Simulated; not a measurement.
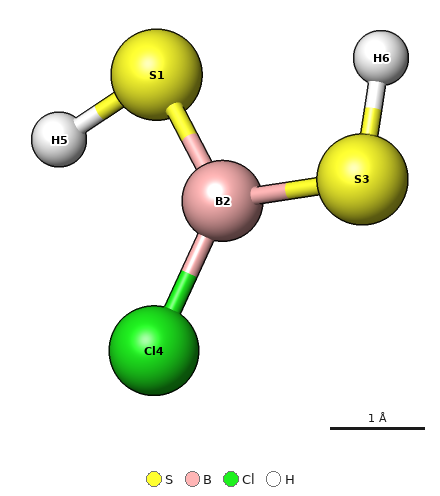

*The structure (ball-and-stick view, seen at a tilt; atoms are numbered from 1 in the order of the input).*

Bond lengths as drawn: B–Cl 1.76 Å, B–S 1.79 to 1.80 Å and H–S 1.34 Å.

**Single-point calculation, with input and output: BH2S2Cl**

BH2S2Cl, multiplicity 3, set up with UKS wPBEh/def2-SVPD.

The geometry comes from this level: PBE0-D4/def2-TZVP.

### The input
```yaml
crystal:
  periodic: [false, false, false]
  atoms:
    - {symbol: S, position_ang: [-0.171343, 1.324810, -0.600054]}
    - {symbol: B, position_ang: [-0.129250, -0.364588, 0.006225]}
    - {symbol: S, position_ang: [1.125680, -0.907553, 1.168937]}
    - {symbol: Cl, position_ang: [-1.305650, -1.563576, -0.503952]}
    - {symbol: H, position_ang: [-1.247507, 1.179379, -1.389828]}
    - {symbol: H, position_ang: [1.770271, 0.267427, 1.272573]}
basis:
  gaussian: {orbitals: def2-SVPD, final_grid: {core_spheres: 8, valence_spheres: 7, degree: 23}}
magnetization: {spin_polarized: true, initial_magnetization: 2}
hamiltonian: {xc: {name: wPBEh}}
smearing: {width: 0.1}
output: {forces: true}
```

Machine: 4 threads of Arm Neoverse V1, 23 GiB of memory available, shared host.

Command:
```bash
dft run in.yaml --threads 4 --pin off --events-out ev --progress --plain --max-ram 10444MiB
```

### The program's output
```
Error: YAML parse error: error: line 14 column 1: unknown field `smearing`, expected one of crystal, accuracy, basis, kpoints, hamiltonian, magnetization, projection, total_charge, correlation, batch, efield, external_charges, scf, relax, neb, saddle, md, ramp, phonons, dielectric, real_time, elastic, magnetic_configurations, gw, evaluate, workflow, output, checkpoint, execution
  --> <input>:14:1
   |
12 | magnetization: {spin_polarized: true, initial_magnetization: 2}
13 | hamiltonian: {xc: {name: wPBEh}}
14 | smearing: {width: 0.1}
   | ^ unknown field `smearing`, expected one of crystal, accuracy, basis, kpoints, hamiltonian, magnetization, projection, total_charge, correlation, batch, efield, external_charges, scf, relax, neb, saddle, md, ramp, phonons, dielectric, real_time, elastic, magnetic_configurations, gw, evaluate, workflow, output, checkpoint, execution
15 | output: {forces: true}
   |
```

### Outcome

- outcome: refused by the program

### Diagnosis

A setting was made wrong on purpose: key. The program refused the input: “YAML parse error: error: line 14 column 1: unknown field `smearing`, expected one of crystal, accuracy, basis, kpoints, hamiltonian, magnetization, projection, total_charge, correlation, batch, efield, external_charges, scf, relax, neb, saddle, md, ramp, phonons, dielectric, real_time, elastic, …”

The run behind this (6 atoms in its input) lasted 0.05 s of wall time on 4 threads of Arm Neoverse V1. The machine was shared, and the program was a development build.
